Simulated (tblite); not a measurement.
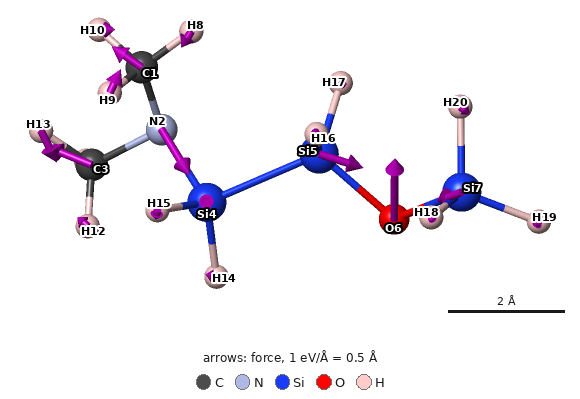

Starting geometry of C2H13NOSi3 with the computed forces as purple arrows. The picture is a ball-and-stick view, seen at a tilt.

Method: GFN2-xTB geometry optimisation, gas phase (tblite 0.8.0). 

### Is this structure relaxed? If not, where do the atoms go?

It isn't relaxed: the largest force vector, on the O atom, is 2.90 eV/Å. The final displacements follow the starting forces only in part (cosine between the two patterns 0.33). The largest move after the best rigid fit is that of an H atom, 1.32 Å. Largest moves by element: H 1.32 Å, O 1.14 Å, Si 0.71 Å, N 0.43 Å, C 0.30 Å. Among the contacts that change: Si–Si 2.740 → 3.209 Å, O–Si 1.733 → 1.613 Å, Si–Si 2.214 → 2.292 Å, N–Si 1.800 → 1.725 Å. Bond angles that change, for instance: Si–O–Si 104.8° → 164.9°, C–N–Si 105.6° → 123.3°, C–N–Si 105.5° → 119.7°. Among other motions, groups turn about Si–Si by about 45°. The energy falls by 1.757 eV in 135 geometry steps.

Time and hardware: the GFN2-xTB geometry optimisation behind this (20 atoms in its input) needed 2.2 s of wall time on one thread of Arm Neoverse N1, with a peak memory of 0.18 GiB. The host was shared, so the time is rough.
